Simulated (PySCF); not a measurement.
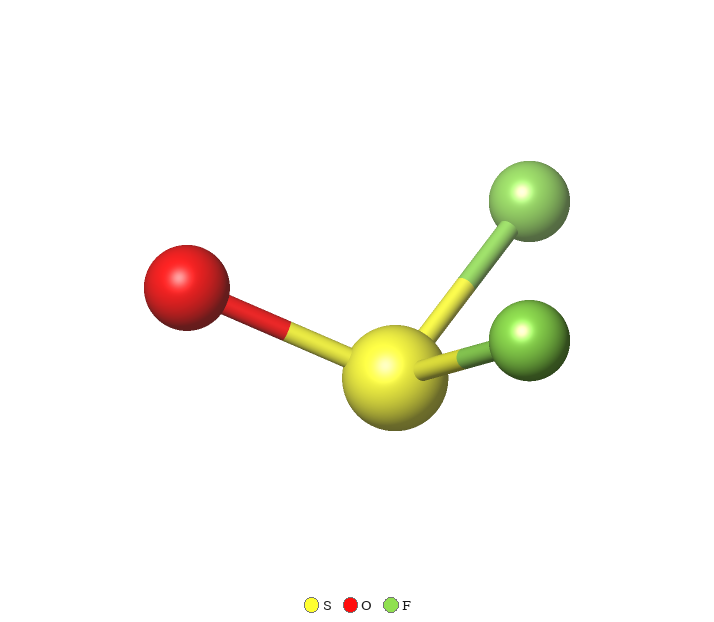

Computed geometry: PBE0/def2-TZVP optimisation. Properties computed with RKS-based PBE0, S def2-TZVP, O def2-TZVP, F def2-TZVP; non-relativistic; density fitting (PySCF 2.14.0).

Give the dipole moment at this level.

Answer. 1.65 D.

Estimate the LUMO energy (Kohn–Sham orbital).

Answer. −1.14 eV.

Give the mean static polarisability at this level.

Answer. 22.3 bohr³.

Estimate the harmonic zero-point energy.

Answer. 25.5 kJ/mol.

Time and hardware: the PySCF run behind this (4 atoms in its input) took 29 s (wall time) on 4 threads of Arm Neoverse V2. The host was shared, so the time is rough.
